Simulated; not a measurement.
# Pt wire along [100], 7 atoms a period: bands by functional and under strain, part 2 of 3

Wanted: the relaxed geometry and the bands of the Pt wire along [100], 7 atoms a period.

DFT PBE, plane waves, PAW; relaxation of a wire's period (the session's first sound run).

So far. Step 2 (Relaxing the period): The cell's length comes to 2.634 Å with no moment. That is -34 % against the start, more than a small adjustment. 9 contacts a cell pass between under 1.1 and over 1.27 times the sum of covalent radii, so the wire has rearranged from the shape that names it.

### Step 3. The perfect wire

This step: DFT PBE, plane waves, PAW; channels and complex bands of a perfect wire.

At the relaxed period the Bloch states of the perfect wire are found at each energy: those that move forward count the open channels, and those that decay describe how a disturbance dies away inside the wire itself. An energy step of 0.035 eV is under the 0.039 eV that the program asks for its thermal average at 300 K.

input.yaml

```yaml
crystal:
  lattice:
    - [10.77, 0.0, 0.0]
    - [0.0, 10.77, 0.0]
    - [0.0, 0.0, 2.6336403023]
  atoms:
    - { symbol: Pt, position: [0.286930258, 0.687247949, 0.0] }
    - { symbol: Pt, position: [0.5, 0.517771559, 0.0] }
    - { symbol: Pt, position: [0.713069742, 0.687247949, 0.0] }
    - { symbol: Pt, position: [0.287450589, 0.464707087, 0.5] }
    - { symbol: Pt, position: [0.5, 0.302709724, 0.5] }
    - { symbol: Pt, position: [0.5, 0.744225174, 0.5] }
    - { symbol: Pt, position: [0.712549411, 0.464707087, 0.5] }
kpoints:
  mp_grid: { grid: [1, 1, 31] }
  band_path: { path: ["Γ", Z], npoints: 50 }
scf:
  occupations: { method: fermi_dirac, width: 0.05 }
hamiltonian:
  xc: pbe
output:
  transmission:
    e_range: [-2, 2]
    de: 0.035
    kmesh: [1, 1]
    reduced_basis: true
    leads: [[0, 0]]
  dos: { e_range: [-5, 4] }
  write_potential: true
  write_density: true
  volumetric_format: npy
  elf: true
```

Started as:

```sh
> dft run input.yaml --threads 8 --pin off --max-ram 16384MiB --backend cpu --events-out ev --progress --plain --runs-dir out
```

Numbers of over 12 decimals in the logs are rounded to 6 here.

The log of the run:

```text
[...]
Crystal: 7 atoms, lattice volume = 305.484 Å³
Basis set: ecut = 420 eV, 6005 PW (Γ)
Bands: 76, of which v1, the nominal top of the filled ones, is band 63 counted from 1 (62 counted from 0)
Symmetry: 4 space group operations
[...]
k-points: 16 of 31
[...]
SCF iter   1: F=—  HF=-87653.778327 eV  |F-HF|=—  |Δ(HF+E_count)|=         —  Δρ=1.12e-2  dr2=1.03e0  ethr=1.77e-3  ⟨swp⟩=7.2  Hψ=4859  notcnv=0  defer=24
[...]
SCF iter  10: F=-87653.713088 eV  HF=-87653.713088 eV  |F-HF|=2.11e-8  |Δ(HF+E_count)|=   1.71e-8  Δρ=2.26e-6  dr2=3.08e-8  ethr=7.94e-11  ⟨swp⟩=11.6  Hψ=3884  notcnv=0
SCF 1 converged in 10 iterations: F = -87653.713088 eV  dr2 = 3.08e-8
[...]
NSCF: frozen V_eff on 51 k-points
transmission: 4 of 24 steps passed
transmission: 8 of 24 steps passed
[...]
transmission: 24 of 24 steps passed
WARN: The output density's exchange-correlation potential varies sharply where the density is thin. Do not read a vacuum level from v_tot or v_xc, or from such a field of the output density. On a cell that repeats whose density bears no net charge and no dipole along the vacuum's axis use v_es (v_loc + v_h of the components); under efield.dipole_correction with no amplitude use v_es + v_field, which holds any externa [...]
SCF converged after 10 iterations
Free energy (F): -87653.713088 eV
[...]
Internal energy: -87653.617701 eV  (E = F + TS)
E sigma→0 (E₀):  -87653.665395 eV
Entropy (-TS):   -0.095387 eV (-13.627 meV/atom)
Fermi energy:    4.427443 eV
[...]
--- Band table (eV; the first three rows and the last of 16) ---
  k-point 0: bands = [... 59 lower, 4.0858, 4.1278, 4.1809, 4.2559, 4.6256, 4.6832, 4.7437, 4.7714, ... 9 higher]
  k-point 1: bands = [... 59 lower, 4.0597, 4.1339, 4.2664, 4.2667, 4.5843, 4.5945, 4.7099, 4.7177, ... 9 higher]
  k-point 2: bands = [... 59 lower, 3.9821, 4.0336, 4.2384, 4.4197, 4.5071, 4.5557, 4.5676, 4.5878, ... 9 higher]
  k-point 15: bands = [... 59 lower, 4.5754, 4.6169, 4.6226, 5.0463, 7.0307, 7.3278, 7.3977, 7.9302, ... 9 higher]
--- Transmission ---
  basis      : 1005 plane waves across, 4 finite elements along
  points     : 1, standing for a mesh of 1 x 1
  filling    : by the input's occupations and mesh, since the crystals that have channels conduct as metals do. If one of these is a semiconductor, that mesh has misplaced its level
  energies   : 115 from -2.000000 to 1.990000 eV about the Fermi level, 0.035000 eV apart; the leads are filled to 0.000000 eV, and channels, transmission and decay are at -0.005000 eV
  crystal 0  : Pt7, at the sites [0, 0], period 2.6336 Å: whole cells are its period
    offset         : up to 0.0000 Å between an atom of the period and one for which it stands
    filled         : 9.6 meV under the level at which it is neutral
    channels       : 1.100000e1 a spin
    conductance    : 6.9269e14 S/m² at 300 K; may be off by some 0.0 % by where its bands' edges are placed, 0.7 % from the distance to neutral
```

Wall time 7.2 min (8 threads of Arm Neoverse V1, shared host); peak memory 4.5 GiB.

The column dr2 measures how far the density is from self-consistency, as an energy; F and HF (Harris–Foulkes) agree once it is small.

This step gave:

| Item | Value |
| --- | --- |
| energy at zero smearing | -87653.6654 eV |
| channels at the energy nearest the Fermi level, one spin | 11 |
| conductance of the lead as this run defines it | 10.37 G₀ |
| band gap | 0 eV |

Open channels of the lead, one spin against energy, zero at the Fermi level:

| energy (eV) | open channels of the lead, one spin |
| --- | --- |
| -2.000 | 6 |
| -1.790 | 12 |
| -1.615 | 13 |
| -1.405 | 14 |
| -1.195 | 13 |
| -0.985 | 8 |
| -0.810 | 8 |
| -0.600 | 6 |
| -0.390 | 11 |
| -0.215 | 12 |
| -0.005 | 11 |
| 0.205 | 8 |
| 0.415 | 8 |
| 0.590 | 7 |
| 0.800 | 6 |
| 1.010 | 6 |
| 1.185 | 6 |
| 1.395 | 6 |
| 1.605 | 6 |
| 1.815 | 6 |

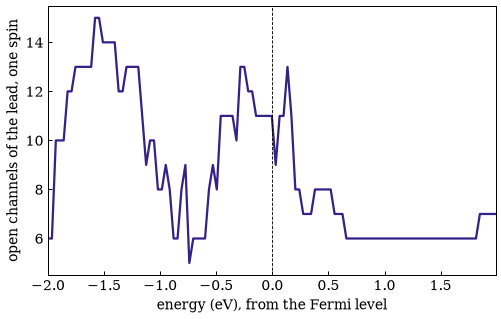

Open channels of the lead, one spin against energy.

The slowest values at each energy, most degenerate partners merged, listed up to 1.5 1/Å. Im kz of the slowest decaying states against energy, zero at the Fermi level:

| energy (eV) | decay 1 (Å⁻¹) | decay 2 (Å⁻¹) | decay 3 (Å⁻¹) | decay 4 (Å⁻¹) |
| --- | --- | --- | --- | --- |
| -2.0000 | 0.0355 | 0.0388 | 0.0679 | 0.0889 |
| -1.7550 | 0.0693 | 0.133 | 0.200 | 0.208 |
| -1.5100 | 0.0243 | 0.170 | 0.189 | 0.212 |
| -1.2650 | 0.0461 | 0.141 | 0.212 | 0.239 |
| -0.9850 | 0.0373 | 0.0431 | 0.0990 | 0.123 |
| -0.7400 | 0.0321 | 0.0499 | 0.0657 | 0.0898 |
| -0.4950 | 0.0274 | 0.0308 | 0.0942 | 0.0959 |
| -0.2500 | 0.130 | 0.157 | 0.168 | 0.186 |
| -0.0050 | 0.0931 | 0.113 | 0.161 | 0.191 |
| 0.2400 | 0.0831 | 0.0877 | 0.0996 | 0.107 |
| 0.4850 | 0.0973 | 0.106 | 0.215 | 0.229 |
| 0.7650 | 0.101 | 0.148 | 0.155 | 0.165 |
| 1.0100 | 0.119 | 0.177 | 0.191 | 0.246 |
| 1.2550 | 0.117 | 0.186 | 0.204 | 0.320 |
| 1.5000 | 0.100 | 0.185 | 0.207 | 0.300 |
| 1.7450 | 0.0561 | 0.175 | 0.202 | 0.240 |

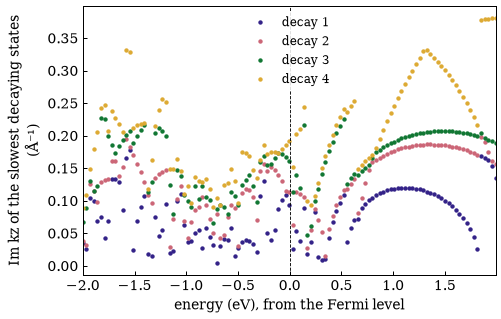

Im kz of the slowest decaying states against energy.

Electronic bands along the path, in eV, zero at the Fermi level:

| point | band 60 | band 61 | band 62 | band 63 | band 64 | band 65 | band 66 | band 67 |
| --- | --- | --- | --- | --- | --- | --- | --- | --- |
| Γ | -0.34 | -0.30 | -0.25 | -0.17 | 0.20 | 0.26 | 0.32 | 0.34 |
| Z | 0.16 | 0.19 | 0.20 | 0.63 | 2.74 | 3.10 | 3.27 | 3.29 |

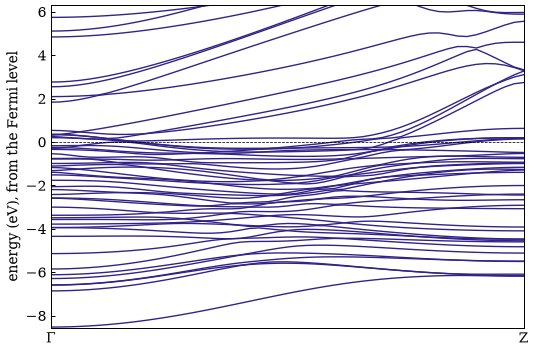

Electronic bands along the path.

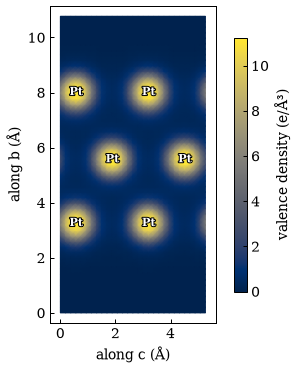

Valence density in the cb plane at fractional x = 0.500, with atoms of Pt within 0.2 Å of it. It is the smooth field of the valence electrons, not physical close to the nuclei. The map starts off the cell's origin, so that atoms lie inside it.

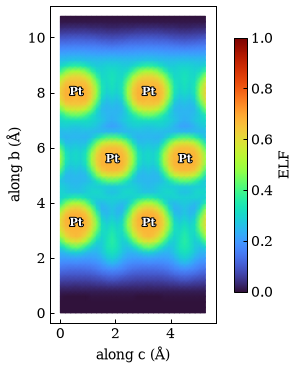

ELF in the cb plane at fractional x = 0.500, with atoms of Pt within 0.2 Å of it. It is the smooth field of the valence electrons, not physical close to the nuclei. The map starts off the cell's origin, so that atoms lie inside it.

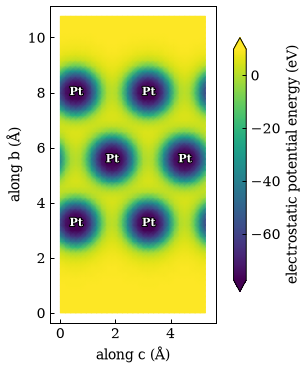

Electrostatic potential energy in the cb plane at fractional x = 0.500, with atoms of Pt within 0.2 Å of it. With pseudopotentials it is smooth inside the atoms' cores, unlike the true potential. The map starts off the cell's origin, so that atoms lie inside it.

By hand: the program gives 6.9269 × 10^14 S/m² over the cell's cross-section of 115.99 Å² = 1.160 × 10^-18 m², so one cell conducts 8.035 × 10^-4 S. Divided by G0 = 2e²/h = 7.748 × 10^-5 S this is 10.4 G0, a resistance of 1.24 kΩ.

At the computed energy nearest the Fermi level there are 11 channels a spin, and the thermal average gives 10.4 G₀.

### Step 4. Levels at the same atoms, level LDA, cutoff 420 eV

This step: DFT LDA, plane waves, PAW; bands of a perfect wire at the PBE geometry.

The atoms stay at the PBE geometry and the functional changes. At fixed atoms LDA and the gradient-corrected functionals usually give like bands; this run checks that. Against the first PBE run of this kind, the mesh along the wire has 23 points against 31.

input.yaml, the sections that differ from step 3:

```yaml
kpoints:
  mp_grid: { grid: [1, 1, 23] }
  band_path: { path: ["Γ", Z], npoints: 50 }
hamiltonian:
  xc: lda
# crystal, scf: as in step 3
# output: removed
```

The log of the run:

```text
[...]
Crystal: 7 atoms, lattice volume = 305.484 Å³
Basis set: ecut = 420 eV, 6005 PW (Γ)
Bands: 76, of which v1, the nominal top of the filled ones, is band 63 counted from 1 (62 counted from 0)
Symmetry: 4 space group operations
[...]
k-points: 12 of 23
[...]
SCF iter   1: F=—  HF=-85705.339794 eV  |F-HF|=—  |Δ(HF+E_count)|=         —  Δρ=1.25e-2  dr2=1.09e0  ethr=1.77e-3  ⟨swp⟩=7.5  Hψ=3695  notcnv=0  defer=22
[...]
SCF iter  10: F=-85705.246406 eV  HF=-85705.246406 eV  |F-HF|=2.11e-8  |Δ(HF+E_count)|=   4.06e-8  Δρ=2.87e-6  dr2=4.23e-8  ethr=7.94e-11  ⟨swp⟩=11.8  Hψ=2960  notcnv=0
SCF 1 converged in 10 iterations: F = -85705.246406 eV  dr2 = 4.23e-8
[...]
SCF converged after 10 iterations
Free energy (F): -85705.246406 eV
[...]
Internal energy: -85705.149702 eV  (E = F + TS)
E sigma→0 (E₀):  -85705.198054 eV
Entropy (-TS):   -0.096705 eV (-13.815 meV/atom)
Fermi energy:    4.057868 eV
[...]
--- Band table (eV; the first three rows and the last of 12) ---
  k-point 0: bands = [... 59 lower, 3.7239, 3.7485, 3.8377, 3.8723, 4.2727, 4.3235, 4.3625, 4.4137, ... 9 higher]
  k-point 1: bands = [... 59 lower, 3.6745, 3.7562, 3.8849, 3.9578, 4.1944, 4.2170, 4.3069, 4.3096, ... 9 higher]
  k-point 2: bands = [... 59 lower, 3.5355, 3.6185, 3.7982, 4.0379, 4.0693, 4.0922, 4.1028, 4.3364, ... 9 higher]
  k-point 11: bands = [... 59 lower, 4.1975, 4.2469, 4.2549, 4.6609, 6.5471, 6.8470, 6.8839, 7.5905, ... 9 higher]
```

The job ended after 14 s (8 threads; peak memory 1.5 GiB; 1.8 min of CPU time).

This step gave:

```
energy at zero smearing : -85705.1981 eV
```

Electronic bands along the path, in eV, zero at the Fermi level:

| point | band 60 | band 61 | band 62 | band 63 | band 64 | band 65 | band 66 | band 67 |
| --- | --- | --- | --- | --- | --- | --- | --- | --- |
| Γ | -0.33 | -0.31 | -0.22 | -0.19 | 0.21 | 0.27 | 0.30 | 0.36 |
| Z | 0.17 | 0.19 | 0.20 | 0.62 | 2.72 | 3.08 | 3.24 | 3.27 |

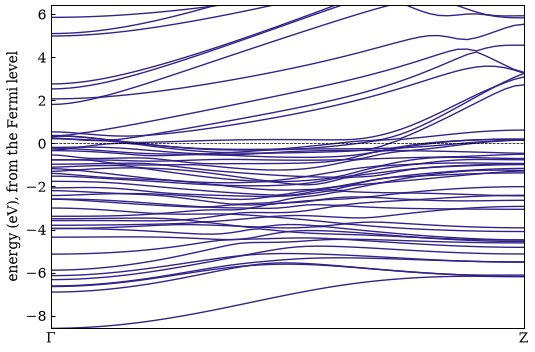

Electronic bands along the path.

Bands cross the Fermi level, as under PBE at the relaxed period.

### Step 5. Levels at the same atoms, level PBEsol, cutoff 420 eV

This step: DFT PBEsol, plane waves, PAW; bands of a perfect wire at the PBE geometry.

The atoms stay at the PBE geometry and the functional changes. At fixed atoms LDA and the gradient-corrected functionals usually give like bands; this run checks that. Against the first PBE run of this kind, the mesh along the wire has 23 points against 31.

input.yaml, as its differences from that of step 4:

```diff
@@ -19,2 +19,2 @@
 hamiltonian:
-  xc: lda
+  xc: pbesol
```

The log of the run:

```text
[...]
Crystal: 7 atoms, lattice volume = 305.484 Å³
Basis set: ecut = 420 eV, 6005 PW (Γ)
Bands: 76, of which v1, the nominal top of the filled ones, is band 63 counted from 1 (62 counted from 0)
Symmetry: 4 space group operations
[...]
k-points: 12 of 23
[...]
--- Band table (eV; the first three rows and the last of 12) ---
  k-point 0: bands = [... 59 lower, 3.9610, 4.0005, 4.0662, 4.1174, 4.5067, 4.5601, 4.6250, 4.6497, ... 9 higher]
  k-point 1: bands = [... 59 lower, 3.9125, 3.9856, 4.1284, 4.2066, 4.4385, 4.4507, 4.5429, 4.5468, ... 9 higher]
  k-point 2: bands = [... 59 lower, 3.7721, 3.8477, 4.0373, 4.2757, 4.3025, 4.3279, 4.3433, 4.5901, ... 9 higher]
  k-point 11: bands = [... 59 lower, 4.4366, 4.4874, 4.4948, 4.9077, 6.7755, 7.0757, 7.1088, 7.8098, ... 9 higher]
[key lines of the parts left out:]
SCF converged after 10 iterations
Free energy (F): -86677.861533 eV
Fermi energy:    4.297155 eV
```

Run time: 14 s. Hardware: 8 threads; peak memory 1.5 GiB.

Electronic bands along the path, in eV, zero at the Fermi level:

| point | band 60 | band 61 | band 62 | band 63 | band 64 | band 65 | band 66 | band 67 |
| --- | --- | --- | --- | --- | --- | --- | --- | --- |
| Γ | -0.34 | -0.30 | -0.23 | -0.18 | 0.21 | 0.26 | 0.33 | 0.35 |
| Z | 0.17 | 0.19 | 0.20 | 0.63 | 2.70 | 3.08 | 3.23 | 3.25 |

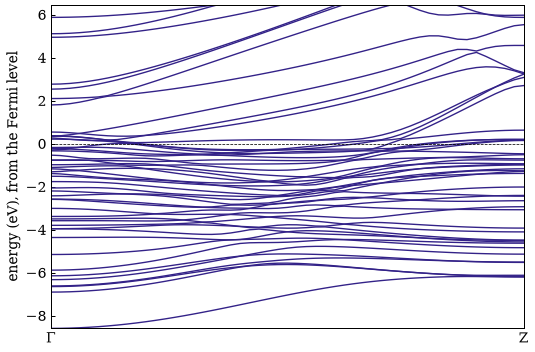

Electronic bands along the path.

Bands cross the Fermi level, as under PBE at the relaxed period.

### Step 6. Another level of theory, level r2SCAN, cutoff 500 eV

This step: DFT r2SCAN, plane waves, PAW; bands of a perfect wire at the PBE geometry.

The atoms stay at the PBE geometry and the functional changes. r2SCAN also reads the kinetic-energy density; it often gives larger moments and wider gaps than PBE, at a higher cost. Against the first PBE run of this kind, the cutoff is 500 eV against 420 and the mesh along the wire has 23 points against 31.

input.yaml, as its differences from that of step 5:

```diff
@@ -19,2 +19,2 @@
 hamiltonian:
-  xc: pbesol
+  xc: r2scan
```

The log of the run:

```text
[...]
Crystal: 7 atoms, lattice volume = 305.484 Å³
Basis set: ecut = 500 eV, 7745 PW (Γ), exchange–correlation on 320×320×80 points (64 copies of the dense FFT grid, shifted against one another)
Bands: 76, of which v1, the nominal top of the filled ones, is band 63 counted from 1 (62 counted from 0)
Symmetry: 4 space group operations
[...]
k-points: 12 of 23
[...]
--- Band table (eV; the first three rows and the last of 12) ---
  k-point 0: bands = [... 59 lower, 3.9057, 3.9571, 4.0224, 4.1311, 4.4489, 4.5284, 4.6193, 4.6403, ... 9 higher]
  k-point 1: bands = [... 59 lower, 3.8684, 3.8815, 4.1355, 4.2189, 4.3910, 4.4332, 4.5140, 4.5221, ... 9 higher]
  k-point 2: bands = [... 59 lower, 3.7330, 3.7439, 4.0192, 4.2371, 4.2475, 4.2967, 4.3413, 4.6230, ... 9 higher]
  k-point 11: bands = [... 59 lower, 4.4239, 4.4787, 4.4833, 4.9451, 6.9706, 7.2978, 7.3281, 8.0674, ... 9 higher]
[key lines of the parts left out:]
SCF converged after 11 iterations
Free energy (F): -87749.294121 eV
Fermi energy:    4.280445 eV
```

The job ended after 24 s (8 threads; peak memory 2.2 GiB; 3.2 min of CPU time).

Bands cross the Fermi level, as under PBE at the relaxed period.

### Step 7. Two-component spinors

This step: DFT PBE, plane waves, fully relativistic PAW; bands of a perfect wire with spin-orbit coupling.

Spin-orbit coupling mixes the spins and splits bands that cross or touch without it, so it can open or close channels. Fully relativistic datasets take the place of the scalar ones. Against the first PBE run of this kind, the mesh along the wire has 19 points against 31.

input.yaml, as its differences from that of step 6:

```diff
@@ -14,3 +14,3 @@
 kpoints:
-  mp_grid: { grid: [1, 1, 23] }
+  mp_grid: { grid: [1, 1, 19] }
   band_path: { path: ["Γ", Z], npoints: 50 }
@@ -19,2 +19,6 @@
 hamiltonian:
-  xc: r2scan
+  xc: pbe
+  pseudopotentials: { kind: paw_fr }
+magnetization:
+  noncollinear: true
+  spin_orbit: true
```

The log of the run:

```text
[...]
non-collinear run that drives no moment, with spin-orbit: no starting moment large enough to seed its density (crystal.atoms[].spin), no starting occupations that ask for one, no magnetisation constraint and no magnetic field, so the semilocal B_xc is pinned to zero
Crystal: 7 atoms, lattice volume = 305.484 Å³
Basis set: ecut = 420 eV, 6005 PW (Γ)
Bands: 152, of which v1, the nominal top of the filled ones, is band 126 counted from 1 (125 counted from 0)
Symmetry: 4 space group operations + 4 with time reversal
[...]
k-points: 10 of 19
Projection manifold: j_resolved (fully-relativistic pseudo-atomic orbitals)
[...]
SCF iter   1: F=—  HF=-87898.316805 eV  |F-HF|=—  |Δ(HF+E_count)|=         —  Δρ=5.06e-2  dr2=7.51e0  dr2_m=0.00e0 (ungated)  ethr=3.10e-3  |M|=0.00e0 ∫|m|=0.00e0 μB  |m|>n=0.0e0 m-floor=0.0e0 τ_xc=0.0e0  β_m=1.00  ⟨swp⟩=8.6  Hψ=7545  notcnv=0  defer=67
[...]
spin=Noncollinear: LDOS preconditioning applied to the charge; magnetization (m_x, m_y, m_z) channels mix plain (no charge-response kernel on spin).
SCF iter   2: F=—  HF=-87898.002806 eV  |F-HF|=—  |Δ(HF+E_count)|=   3.14e-1  Δρ=3.79e-2  dr2=6.94e0  dr2_m=0.00e0 (ungated)  ethr=3.10e-3  |M|=0.00e0 ∫|m|=0.00e0 μB  |m|>n=0.0e0 m-floor=0.0e0 τ_xc=0.0e0  β_m=0.77  ⟨swp⟩=3.0  Hψ=3982  notcnv=0  defer=104
[...]
SCF iter  11: F=-87896.226521 eV  HF=-87896.226521 eV  |F-HF|=3.40e-8  |Δ(HF+E_count)|=   2.52e-8  Δρ=3.51e-6  dr2=6.31e-8  dr2_m=0.00e0 (ungated)  ethr=7.94e-11  |M|=0.00e0 ∫|m|=0.00e0 μB  |m|>n=0.0e0 m-floor=0.0e0 τ_xc=0.0e0  ⟨swp⟩=12.2  Hψ=5578  notcnv=0
SCF 1 converged in 11 iterations: F = -87896.226521 eV  dr2 = 6.31e-8
[...]
SCF converged after 11 iterations
Magnetization: |M| = 0.0000 μB,  M = (+0.0000, +0.0000, +0.0000) μB
Absolute magnetization: 0.0000 μB (∫|m|)
  site 0: m = (+0.0000, +0.0000, +0.0000) μB, |m| = 0.0000 μB  (R = 1.09 Å)
  site 1: m = (+0.0000, +0.0000, +0.0000) μB, |m| = 0.0000 μB  (R = 1.09 Å)
  site 2: m = (+0.0000, +0.0000, +0.0000) μB, |m| = 0.0000 μB  (R = 1.09 Å)
  site 3: m = (+0.0000, +0.0000, +0.0000) μB, |m| = 0.0000 μB  (R = 1.09 Å)
  site 4: m = (+0.0000, +0.0000, +0.0000) μB, |m| = 0.0000 μB  (R = 1.09 Å)
  site 5: m = (+0.0000, +0.0000, +0.0000) μB, |m| = 0.0000 μB  (R = 1.09 Å)
  site 6: m = (+0.0000, +0.0000, +0.0000) μB, |m| = 0.0000 μB  (R = 1.09 Å)
Free energy (F): -87896.226521 eV
[...]
Internal energy: -87896.130592 eV  (E = F + TS)
E sigma→0 (E₀):  -87896.178557 eV
Entropy (-TS):   -0.095929 eV (-13.704 meV/atom)
Fermi energy:    4.522329 eV
[...]
--- Band table (eV; the first three rows and the last of 10) ---
  k-point 0: bands = [... 122 lower, 4.2845, 4.2845, 4.3698, 4.3698, 4.5743, 4.5743, 4.6766, 4.6766, ... 22 higher]
  k-point 1: bands = [... 122 lower, 4.2063, 4.2468, 4.2800, 4.3404, 4.4978, 4.5536, 4.6558, 4.6589, ... 22 higher]
  k-point 2: bands = [... 122 lower, 4.0924, 4.1716, 4.2302, 4.2720, 4.3641, 4.4182, 4.4881, 4.5524, ... 22 higher]
  k-point 9: bands = [... 122 lower, 4.7998, 4.8362, 5.0796, 5.0959, 6.7905, 6.8753, 7.0732, 7.0762, ... 22 higher]
```

Wall time 2.1 min (8 threads); peak memory 5.5 GiB; 16 min of CPU time.

Numbers from this step:

```
energy at zero smearing : -87896.1786 eV
```

The electronic bands at the labelled points (eV, zero at the Fermi level):

| point | band 124 | band 125 | band 126 | band 127 | band 128 | band 129 | band 130 | band 131 |
| --- | --- | --- | --- | --- | --- | --- | --- | --- |
| Γ | -0.24 | -0.15 | -0.15 | 0.05 | 0.05 | 0.15 | 0.15 | 0.34 |
| Z | 0.30 | 0.59 | 0.59 | 2.56 | 2.56 | 3.00 | 3.00 | 3.05 |

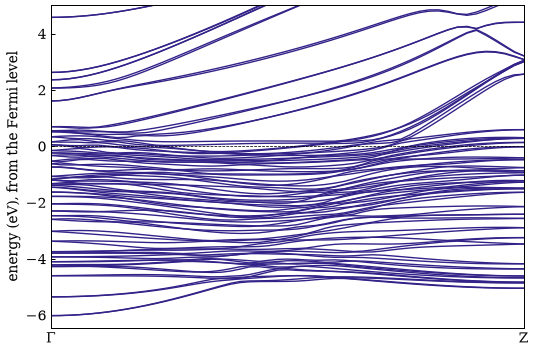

Electronic bands along the path.

Bands cross the Fermi level, as under PBE at the relaxed period, with no moment.

(Part 2 of 3 ends here.)

[Logs are printed without paths, hosts, clocks, repeated set-up lines and the standing remarks that a program may print on its own settings, such as how far it seeks lower states.]

[Hosts, paths, dates, database ids (printed as entryN), source tags and the programs' standing remarks are cut or masked in the printed files.]
